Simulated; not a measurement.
# Y on Cu(100): change of the work function, part 3 of 4

How does Y on the hollow site change the work function of Cu(100) as the layer fills?

Plane-wave DFT, PBE, built-in PAW.

So far, work function, upper face (eV): step 2 (the clean slab) 4.57; step 3 (37 atoms, coverage 0.111 ML, cell 3x3) 2.77.

## 4. Adsorbate added, k-mesh 6×6×1, coverage 0.25 ML

System of this step: YCu16 (Y/Cu(100)). The cell holds 17 atoms: 16 Cu and 1 Y. Cell: a = 5.105 Å, b = 5.105 Å, c = 26.200 Å, α = 90.0°, β = 90.0°, γ = 90.0°. Vacuum lies along c.

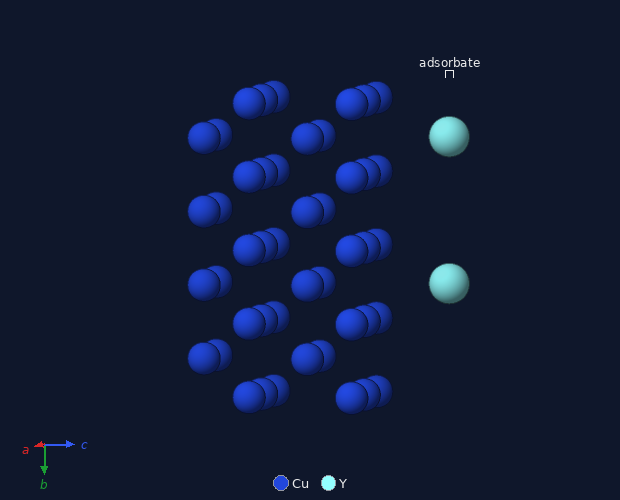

The cell of this step (copper blue, yttrium light teal). 1×2×1 cells are drawn. Some periodic images of atoms are drawn too.

Another coverage, to see how the dipoles act on each other as their distance changes.

Input file input.yaml:

```yaml
crystal:
  lattice:
    - [5.1053109602, 0.0, 0.0]
    - [0.0, 5.1053109602, 0.0]
    - [0.0, 0.0, 26.2003803732]
  atoms:
    - { symbol: Cu, position: [0.25, 0.25, 0.3435064633] }
    - { symbol: Cu, position: [0.0, 0.0, 0.4123985929] }
    - { symbol: Cu, position: [0.25, 0.25, 0.4824865037] }
    - { symbol: Cu, position: [0.0, 0.0, 0.5502961881] }
    - { symbol: Cu, position: [0.25, 0.75, 0.3435064633] }
    - { symbol: Cu, position: [0.0, 0.5, 0.4123985929] }
    - { symbol: Cu, position: [0.25, 0.75, 0.4824865037] }
    - { symbol: Cu, position: [0.0, 0.5, 0.5502961881] }
    - { symbol: Cu, position: [0.75, 0.25, 0.3435064633] }
    - { symbol: Cu, position: [0.5, 0.0, 0.4123985929] }
    - { symbol: Cu, position: [0.75, 0.25, 0.4824865037] }
    - { symbol: Cu, position: [0.5, 0.0, 0.5502961881] }
    - { symbol: Cu, position: [0.75, 0.75, 0.3435064633] }
    - { symbol: Cu, position: [0.5, 0.5, 0.4123985929] }
    - { symbol: Cu, position: [0.75, 0.75, 0.4824865037] }
    - { symbol: Cu, position: [0.5, 0.5, 0.5502961881] }
    - { symbol: "Y", position: [0.25, 0.25, 0.6564935367] }
kpoints:
  mp_grid: { grid: [6, 6, 1] }
hamiltonian:
  xc: pbe
scf:
  occupations: { method: fermi_dirac, width: 0.1 }
  convergence: { dr2_threshold: 1.0e-08 }
efield:
  axis: 3
  dipole_correction: true
  ramp_position: 0.97
  ramp_width: 0.06
relax:
  f_tol: 0.02
  max_steps: 60
  constraints: [{ sites: [0, 1, 4, 5, 8, 9, 12, 13] }]
output:
  dos: { projected: true, e_range: [-8, 4] }
  write_potential: true
  write_density: true
  volumetric_format: npy
  elf: true
```

On the command line:

```bash
$ dft run input.yaml --threads 4 --pin off --max-ram 16384MiB --backend cpu --events-out ev --progress --plain --runs-dir out
```

Numbers of over 12 decimals in the logs are rounded to 6 here.

Output:

```text
[...]
Crystal: 17 atoms, lattice volume = 682.892 Å³
Basis set: ecut = 420 eV, 13319 PW (Γ), exchange–correlation on 72×72×360 points (8 copies of the dense FFT grid, shifted against one another)
Bands: 189, of which v1, the nominal top of the filled ones, is band 158 counted from 1 (157 counted from 0)
Symmetry: 8 space group operations
[...]
k-points: 10 of 36
[...]
SCF iter   1: F=—  HF=-109845.477773 eV  |F-HF|=—  |Δ(HF+E_count)|=         —  Δρ=2.07e-3  dr2=1.47e-1  ethr=1.77e-3  p=0.207 e·Å  D=5.48e-2 V/Å  ΔV_dip=-1.44 eV  dr2_dipole=2.92e-2  V_vac-E_F(+/−)=3.05/4.49 eV  ⟨swp⟩=8.8  Hψ=8125  notcnv=0  defer=62
[...]
SCF iter  14: F=-109845.492412 eV  HF=-109845.492412 eV  |F-HF|=5.76e-8  |Δ(HF+E_count)|=   3.47e-8  Δρ=8.87e-7  dr2=6.09e-9  ethr=3.17e-12  p=0.205 e·Å  D=5.42e-2 V/Å  ΔV_dip=-1.42 eV  dr2_dipole=2.00e-10  V_vac-E_F(+/−)=3.14/4.56 eV  ⟨swp⟩=15.9  Hψ=15065  notcnv=0
SCF 1 converged in 14 iterations: F = -109845.492412 eV  dr2 = 6.09e-9
[...]
relax step   1: F+E_penalty+E_count = -109845.49241243 eV  Δ(F+E_penalty+E_count) = +0.000e0 eV  max|allowed force component| = 1.936e0 eV/Å  Δτ_max = 0.0000 Å  (14 SCF iters, accepted)
[...]
SCF iter  14: F=-109845.915408 eV  HF=-109845.915408 eV  |F-HF|=1.36e-8  |Δ(HF+E_count)|=   4.87e-9  Δρ=7.29e-7  dr2=3.46e-9  ethr=3.17e-12  p=0.217 e·Å  D=5.76e-2 V/Å  ΔV_dip=-1.51 eV  dr2_dipole=4.10e-13  V_vac-E_F(+/−)=3.04/4.55 eV  ⟨swp⟩=15.5  Hψ=13479  notcnv=0
SCF 2 converged in 14 iterations: F = -109845.915408 eV  dr2 = 3.46e-9
relax step   2: F+E_penalty+E_count = -109845.91540849 eV  Δ(F+E_penalty+E_count) = -4.230e-1 eV  max|allowed force component| = 1.844e0 eV/Å  Δτ_max = 0.1949 Å  (14 SCF iters, accepted)
SCF iter   1: F=—  HF=-109846.333788 eV  |F-HF|=—  |Δ(HF+E_count)|=         —  Δρ=3.99e-3  dr2=1.25e-1  ethr=2.50e-4  p=0.217 e·Å  D=5.76e-2 V/Å  ΔV_dip=-1.51 eV  dr2_dipole=1.49e-5  V_vac-E_F(+/−)=3.05/4.56 eV  ⟨swp⟩=5.1  Hψ=4408  notcnv=0  defer=104
[...]
SCF iter  14: F=-109846.304776 eV  HF=-109846.304776 eV  |F-HF|=2.62e-10  |Δ(HF+E_count)|=   2.58e-8  Δρ=1.03e-6  dr2=6.02e-9  ethr=3.17e-12  p=0.239 e·Å  D=6.35e-2 V/Å  ΔV_dip=-1.66 eV  dr2_dipole=1.11e-10  V_vac-E_F(+/−)=2.87/4.54 eV  ⟨swp⟩=9.8  Hψ=12230  notcnv=0
SCF 3 converged in 14 iterations: F = -109846.304776 eV  dr2 = 6.02e-9
relax step   3: F+E_penalty+E_count = -109846.30477616 eV  Δ(F+E_penalty+E_count) = -3.894e-1 eV  max|allowed force component| = 1.351e0 eV/Å  Δτ_max = 0.1957 Å  (14 SCF iters, accepted)
[...]
relax step   4: F+E_penalty+E_count = -109846.49982626 eV  Δ(F+E_penalty+E_count) = -1.951e-1 eV  max|allowed force component| = 3.658e-1 eV/Å  Δτ_max = 0.1949 Å  (13 SCF iters, accepted)
[...]
relax step   5: F+E_penalty+E_count = -109846.52291297 eV  Δ(F+E_penalty+E_count) = -2.309e-2 eV  max|allowed force component| = 2.323e-1 eV/Å  Δτ_max = 0.1945 Å  (15 SCF iters, accepted)
[...]
relax step   6: F+E_penalty+E_count = -109846.53223419 eV  Δ(F+E_penalty+E_count) = -9.321e-3 eV  max|allowed force component| = 1.159e-1 eV/Å  Δτ_max = 0.0993 Å  (14 SCF iters, accepted)
SCF iter   1: F=—  HF=-109846.538946 eV  |F-HF|=—  |Δ(HF+E_count)|=         —  Δρ=1.28e-3  dr2=1.33e-2  ethr=3.95e-5  p=0.270 e·Å  D=7.15e-2 V/Å  ΔV_dip=-1.87 eV  dr2_dipole=3.45e-3  V_vac-E_F(+/−)=2.65/4.52 eV  ⟨swp⟩=3.0  Hψ=3496  notcnv=0  defer=133
[...]
SCF iter  12: F=-109846.535911 eV  HF=-109846.535911 eV  |F-HF|=4.05e-9  |Δ(HF+E_count)|=   3.67e-8  Δρ=8.22e-7  dr2=7.33e-9  ethr=3.17e-12  p=0.272 e·Å  D=7.20e-2 V/Å  ΔV_dip=-1.89 eV  dr2_dipole=5.53e-10  V_vac-E_F(+/−)=2.64/4.53 eV  ⟨swp⟩=13.1  Hψ=12779  notcnv=0
SCF 7 converged in 12 iterations: F = -109846.535911 eV  dr2 = 7.33e-9
relax step   7: F+E_penalty+E_count = -109846.53591090 eV  Δ(F+E_penalty+E_count) = -3.677e-3 eV  max|allowed force component| = 3.952e-3 eV/Å  Δτ_max = 0.0347 Å  (12 SCF iters, accepted)
[...]
SCF converged after 12 iterations
Free energy (F): -109846.535911 eV
[...]
Internal energy: -109846.288841 eV  (E = F + TS)
E sigma→0 (E₀):  -109846.412376 eV
Entropy (-TS):   -0.247070 eV (-14.534 meV/atom)
Fermi energy:    2.782534 eV
Dipole field:    D = 0.072022 V/Å  (p = 0.271802 e·Å, saw-weighted, corrected)
Work function:   Φ+ = 2.6384 eV   Φ− = 4.5254 eV
[...]
--- Forces (eV/Å), atoms counted from 1 ---
  atom   1  Cu     0.00000000     0.00000000     0.10518621
  atom   2  Cu     0.04347339     0.04347339    -0.11119183
  atom   3  Cu    -0.00000000     0.00000000    -0.00217729
  atom   4  Cu     0.00060576     0.00060576    -0.00159681
  atom   5  Cu     0.00000000     0.00000000     0.12840443
  atom   6  Cu     0.04347339    -0.04347339    -0.11119183
  atom   7  Cu     0.00000000     0.00000000     0.00092164
  atom   8  Cu     0.00060576    -0.00060576    -0.00159681
  atom   9  Cu     0.00000000     0.00000000     0.12840443
  atom  10  Cu    -0.04347339     0.04347339    -0.11119183
  atom  11  Cu     0.00000000     0.00000000     0.00092164
  atom  12  Cu    -0.00060576     0.00060576    -0.00159681
  atom  13  Cu     0.00000000     0.00000000     0.09102996
  atom  14  Cu    -0.04347339    -0.04347339    -0.11119183
  atom  15  Cu    -0.00000000     0.00000000     0.00234674
  atom  16  Cu    -0.00060576    -0.00060576    -0.00159681
  atom  17  Y     -0.00000000     0.00000000    -0.00395189
  max |Σ_I F_I| component: 6.87e-5 eV/Å
--- Band table (eV; the first three rows and the last of 10) ---
  k-point 0: bands = [... 154 lower, 2.2631, 2.2631, 2.5356, 2.5370, 2.7676, 2.7676, 2.8775, 3.4267, ... 27 higher]
  k-point 1: bands = [... 154 lower, 2.3146, 2.5066, 2.5129, 2.6935, 3.0255, 3.0415, 3.4701, 3.5081, ... 27 higher]
  k-point 2: bands = [... 154 lower, 2.2320, 2.7665, 2.8849, 3.1422, 3.2151, 3.4727, 3.6641, 3.6914, ... 27 higher]
  k-point 9: bands = [... 154 lower, 1.4560, 1.4891, 2.4025, 2.6456, 2.6456, 2.6970, 3.8348, 3.8348, ... 27 higher]
--- Relaxed structure (7 steps of the walk, 7 accepted, 0 SCFs on fresh bases) ---
  F+E_penalty+E_count = -109846.53591090 eV   max|allowed force component| = 3.952e-3 eV/Å
  atoms:
    - { symbol: Cu, position: [0.25, 0.25, 0.3435064633] }
    - { symbol: Cu, position: [0.0, 0.0, 0.4123985929] }
    - { symbol: Cu, position: [0.25, 0.25, 0.483173] }
    - { symbol: Cu, position: [-0.00504994, -0.00504994, 0.552141] }
    - { symbol: Cu, position: [0.25, 0.75, 0.3435064633] }
    - { symbol: Cu, position: [0.0, 0.5, 0.4123985929] }
    - { symbol: Cu, position: [0.25, 0.75, 0.482272] }
    - { symbol: Cu, position: [-0.00504994, 0.505050, 0.552141] }
    - { symbol: Cu, position: [0.75, 0.25, 0.3435064633] }
    - { symbol: Cu, position: [0.5, 0.0, 0.4123985929] }
    - { symbol: Cu, position: [0.75, 0.25, 0.482272] }
    - { symbol: Cu, position: [0.505050, -0.00504994, 0.552141] }
    - { symbol: Cu, position: [0.75, 0.75, 0.3435064633] }
    - { symbol: Cu, position: [0.5, 0.5, 0.4123985929] }
    - { symbol: Cu, position: [0.75, 0.75, 0.481112] }
    - { symbol: Cu, position: [0.505050, 0.505050, 0.552141] }
    - { symbol: Y, position: [0.25, 0.25, 0.629189] }
```

Run time: 7.7 min. Hardware: 4 threads of Arm Neoverse V1, shared host; peak memory 3.3 GiB.

Step by step:

| step | energy less that of the first step (eV) | largest force component (eV/Å) |
| --- | --- | --- |
| 1 | 0.0000 | 1.9365 |
| 2 | -0.4230 | 1.8438 |
| 3 | -0.8124 | 1.3512 |
| 4 | -1.0074 | 0.3658 |
| 5 | -1.0305 | 0.2323 |
| 6 | -1.0398 | 0.1159 |
| 7 | -1.0435 | 0.0040 |

The run keeps the 8 symmetry operations that it works with, so distortions that break them were not tested.

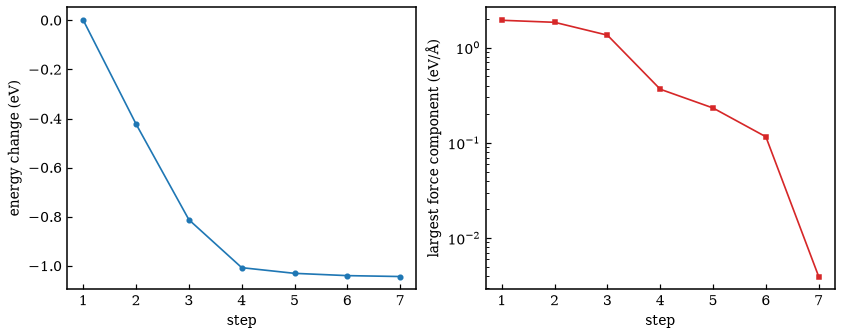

Energy and largest force along the relaxation.

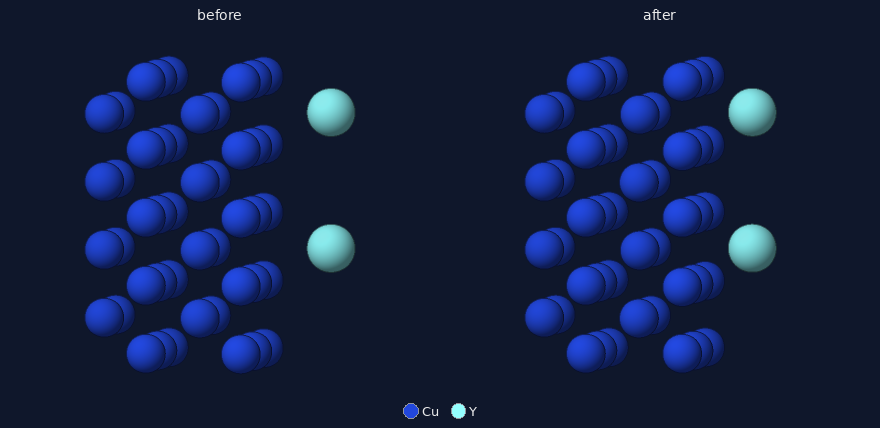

Before and after, at one scale.

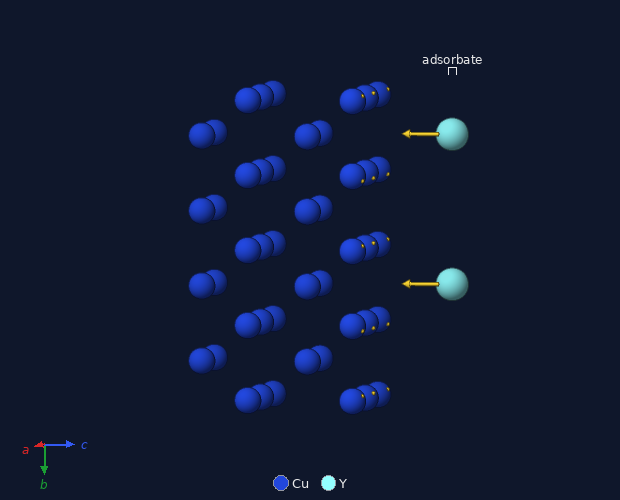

Displacements in the relaxation, exaggerated; the longest in the cell stands for 0.72 Å. 1×2×1 cells are drawn. Some periodic images of atoms are drawn too.

The atoms that moved most (Å):

| atom | dx | dy | dz | length |
| --- | --- | --- | --- | --- |
| Y17 | 0.000 | 0.000 | -0.715 | 0.715 |
| Cu4 | -0.026 | -0.026 | 0.048 | 0.061 |
| Cu12 | 0.026 | -0.026 | 0.048 | 0.061 |
| Cu8 | -0.026 | 0.026 | 0.048 | 0.061 |
| Cu16 | 0.026 | 0.026 | 0.048 | 0.061 |
| Cu15 | 0.000 | 0.000 | -0.036 | 0.036 |
| Cu3 | 0.000 | 0.000 | 0.018 | 0.018 |
| Cu11 | 0.000 | 0.000 | -0.006 | 0.006 |

Final coordinates:

```cif
data_structure
_symmetry_space_group_name_H-M 'P 1'
_symmetry_Int_Tables_number 1
_cell_length_a 5.1053
_cell_length_b 5.1053
_cell_length_c 26.2004
_cell_angle_alpha 90.000
_cell_angle_beta 90.000
_cell_angle_gamma 90.000
_cell_volume 682.89
loop_
_atom_site_label
_atom_site_type_symbol
_atom_site_fract_x
_atom_site_fract_y
_atom_site_fract_z
_atom_site_occupancy
Cu1 Cu 0.25000 0.25000 0.34351 1
Cu2 Cu 0.00000 0.00000 0.41240 1
Cu3 Cu 0.25000 0.25000 0.48317 1
Cu4 Cu 0.99495 0.99495 0.55214 1
Cu5 Cu 0.25000 0.75000 0.34351 1
Cu6 Cu 0.00000 0.50000 0.41240 1
Cu7 Cu 0.25000 0.75000 0.48227 1
Cu8 Cu 0.99495 0.50505 0.55214 1
Cu9 Cu 0.75000 0.25000 0.34351 1
Cu10 Cu 0.50000 0.00000 0.41240 1
Cu11 Cu 0.75000 0.25000 0.48227 1
Cu12 Cu 0.50505 0.99495 0.55214 1
Cu13 Cu 0.75000 0.75000 0.34351 1
Cu14 Cu 0.50000 0.50000 0.41240 1
Cu15 Cu 0.75000 0.75000 0.48111 1
Cu16 Cu 0.50505 0.50505 0.55214 1
Y17 Y 0.25000 0.25000 0.62919 1
```

This step gave:

| Quantity | Value |
| --- | --- |
| energy at zero smearing | -109846.4124 eV |
| work function, upper face | 2.638 eV |
| work function, lower face | 4.525 eV |
| dipole along the normal | 0.2718 e·Å |
| step between the vacuum levels | -1.887 eV |

Running mean over 1.805 Å of the planar mean; the ramp of the sawtooth is left out. Table of electron's electrostatic potential energy less the Fermi level by z:

| z (Å) | electron's electrostatic potential energy less the Fermi level (eV) |
| --- | --- |
| 4 | 4.52 |
| 6 | 4.49 |
| 8 | -1.45 |
| 10 | -8.72 |
| 12 | -8.58 |
| 14 | -8.63 |
| 16 | -2.42 |
| 18 | 1.11 |
| 20 | 2.58 |
| 22 | 2.64 |

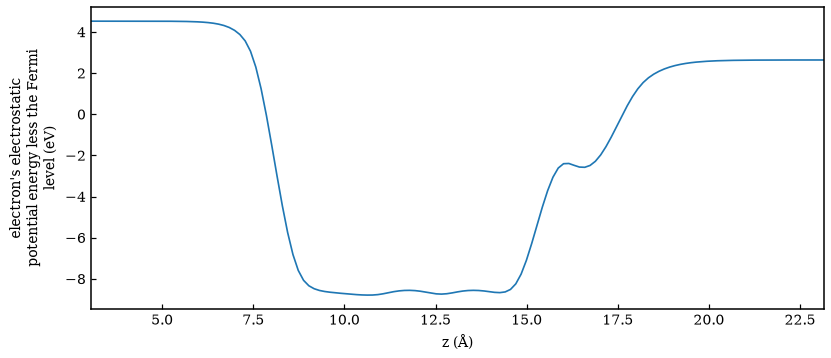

Electron's electrostatic potential energy less the Fermi level against z.

(Continued in part 4 of 4.)

[Logs are printed without paths, hosts, clocks, repeated set-up lines and the standing remarks that a program may print on its own settings, such as how far it seeks lower states.]

[Hosts, paths, dates, database ids (printed as entryN), source tags and the programs' standing remarks are cut or masked in the printed files.]

[Maps of the electrostatic potential energy from the program leave out the sawtooth potential of an applied field or a dipole correction, so their vacuum need not be flat; planar profiles and work functions include it.]
